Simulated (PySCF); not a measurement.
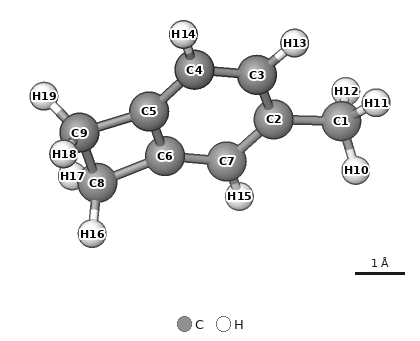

The structure (ball-and-stick view, seen at a tilt; atoms are numbered from 1 in the order of the input). Bond lengths as drawn: C–C 1.38 to 1.57 Å and C–H 1.09 to 1.10 Å.

**C$_{9}$H$_{10}$: excited-state calculation**

System: C$_{9}$H$_{10}$.
Method: TDDFT B3LYP/def2-SVPD, vertical, IEF-PCM methanol (non-equilibrium linear response), core orbitals frozen in the response (PySCF 2.14.0).

The geometry comes from this level: PBE0-D3(BJ)/def2-SVP. It belongs to a series of runs on one base structure; here: solvent methanol.

### Output
```
coarse grid: 15976 points
cycle   1  E = -348.5917304448  dE =  1.255e+00  |g| = 4.164e-01  |ddm| = 2.029e+01
cycle   2  E = -348.5907270111  dE =  1.003e-03  |g| = 4.307e-01  |ddm| = 5.185e+00
cycle   3  E = -348.6433270886  dE = -5.260e-02  |g| = 4.300e-02  |ddm| = 2.128e+00
cycle   4  E = -348.6434416957  dE = -1.146e-04  |g| = 3.666e-02  |ddm| = 3.069e-01
cycle   5  E = -348.6437896237  dE = -3.479e-04  |g| = 5.745e-03  |ddm| = 1.146e-01
cycle   6  E = -348.6437972820  dE = -7.658e-06  |g| = 2.565e-03  |ddm| = 3.060e-02
final grid: 154592 points
cycle   7  E = -348.7175015854  dE = -4.869e-05  |g| = 6.721e-03  |ddm| = 4.119e-01
cycle   8  E = -348.7174925550  dE =  9.030e-06  |g| = 8.925e-03  |ddm| = 7.319e-02
cycle   9  E = -348.7175139103  dE = -2.136e-05  |g| = 1.166e-03  |ddm| = 3.302e-02
cycle  10  E = -348.7175142765  dE = -3.663e-07  |g| = 2.116e-04  |ddm| = 5.124e-03
cycle  11  E = -348.7175142847  dE = -8.207e-09  |g| = 1.227e-04  |ddm| = 1.145e-03
cycle  12  E = -348.7175142886  dE = -3.831e-09  |g| = 1.478e-05  |ddm| = 4.040e-04
cycle  13  E = -348.7175142886  dE = -5.377e-11  |g| = 3.109e-06  |ddm| = 9.716e-05
```

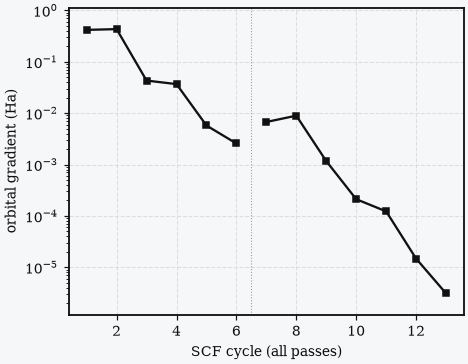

Convergence of the self-consistent field: orbital gradient against the SCF cycle. The dotted line marks the change from a coarse to the final integration grid. The first 6 cycles use a coarse grid, the final grid takes over at cycle 7, and the field converges after 13 cycles in all.

```
converged SCF energy = -348.7175142886

Static polarisability (au): isotropic 146.370, principal 95.655 157.143 186.312

Singlet excitations
state   eV       nm        f      main configurations
  1   5.0623    244.9   0.05961   H->L 0.76, H-1->L+1 0.22
  2   5.7605    215.2   0.02138   H->L+1 0.57, H-1->L 0.40
  3   6.2268    199.1   0.00238   H->L+2 0.98
  4   6.4553    192.1   0.53367   H-1->L 0.55, H->L+1 0.39
  5   6.5651    188.9   0.84929   H-1->L+1 0.74, H->L 0.20
  6   6.6295    187.0   0.00220   H->L+3 0.98
```

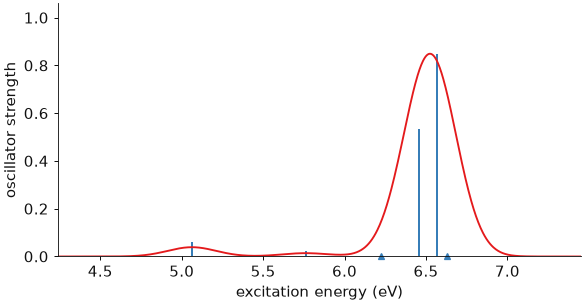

Computed excitations as sticks (degenerate states added up, dark ones marked on the axis), with a Gaussian envelope of 0.35 eV full width at half maximum, scaled to the tallest. Of the 6 states the lowest lies at 5.06 eV (f = 0.060); the strongest line is at 6.57 eV, or 189 nm (f = 0.849).

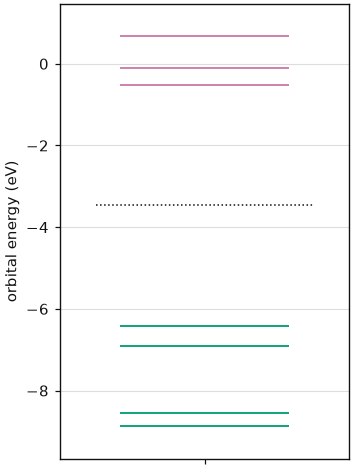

Orbital energies near the frontier; the dotted line parts filled from empty levels, and levels within 0.02 eV of each other stand side by side. Highest filled −6.42 eV, lowest empty −0.51 eV, 5.91 eV apart.

This output came from the following input.

### The input
```
{"job": {"kind": "uv", "xc": "B3LYP", "basis": "def2-SVPD", "solvent": "methanol", "nstates": 6, "ntriplets": 0}, "charge": 0, "multiplicity": 1}
C      3.038494    -0.558922    -0.150112
C      1.606495    -0.202816     0.137801
C      1.302623     0.968871     0.852576
C     -0.010816     1.373309     1.126870
C     -1.014315     0.545374     0.650573
C     -0.728734    -0.621083    -0.056437
C      0.566217    -1.027890    -0.330290
C     -2.190108    -0.978054    -0.226881
C     -2.511084     0.335728     0.567588
H      3.191088    -1.648345    -0.150503
H      3.721915    -0.119667     0.590905
H      3.347692    -0.187427    -1.141800
H      2.132459     1.585958     1.209699
H     -0.205450     2.290147     1.689303
H      0.795423    -1.945110    -0.880743
H     -2.512049    -1.907617     0.268744
H     -2.557117    -0.991997    -1.265403
H     -3.023988     0.179725     1.529910
H     -3.066655     1.096412    -0.003611
```

The first line tells a small driver script what to run in PySCF; the rest is the geometry in Å.

Command:
```bash
OMP_NUM_THREADS=1 python <driver script> task.json out
```

### Key numbers

```tsv
quantity	value
outcome	converged
total energy	−348.717514 hartree
HOMO	−6.42 eV
LUMO	−0.51 eV
dipole moment	0.40 D
mean polarisability	146.37 a.u.
lowest excitation	5.06 eV
hardware	1 CPU thread, shared host
wall time	2.1 min
peak memory	1.1 GiB
```

Hardware: one thread of Intel Xeon at 2.5 GHz. The machine was shared with other jobs.
